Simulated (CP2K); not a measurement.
# O 1s spectrum of silanol

The O K edge of one free molecule of silanol (SiH₄O), computed by linear-response time-dependent DFT in CP2K (PBE with 45 % exact exchange, aug-pc-2 basis) at a relaxed geometry; the core level is corrected by the GW2X method. Each line is drawn as a Gaussian of 0.5 eV full width. The dashed line marks the ionisation threshold.

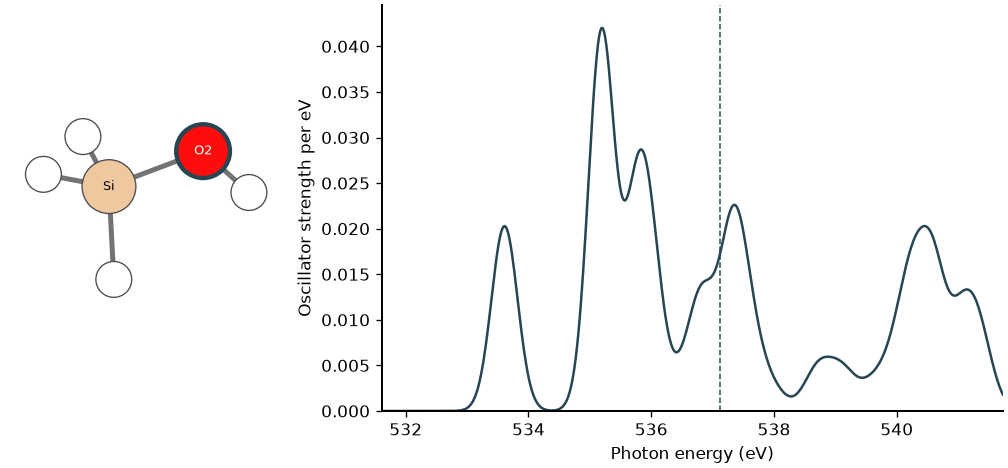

The first maximum lies at 533.6 eV, 3.5 eV below the threshold at 537.1 eV. Measured lines are widened by vibrations, which aren't included, and lines and thresholds may lie up to about 3 eV away. Lines above the threshold stand for a continuum and depend on the basis set.

Cost of the run (CP2K, core-level spectrum, PBEh(45%), all-electron, H4OSi, 6 atoms, basis aug-pc-2): 26 s of wall time on 2 threads of Arm Neoverse V1, shared host.
